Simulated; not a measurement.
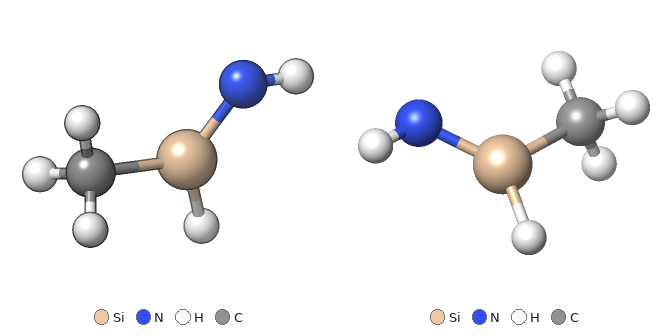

Two views of one molecule.

The geometry was computed by an optimisation with PBE0-D4/def2-TZVP.

What does the picture show?

It has 8 atoms: 1 carbon, 5 hydrogen, 1 nitrogen and 1 silicon (CH5NSi). This geometry has Cs symmetry. Coordination: 1 Si trigonal planar; 1 N bent; 1 C tetrahedral.

The PBE0-D4/def2-TZVP relaxation behind this (8 atoms in its input) took 10 s on 4 threads of Intel Xeon 6975P-C. The host was shared, so the time is rough. The program was a development build.
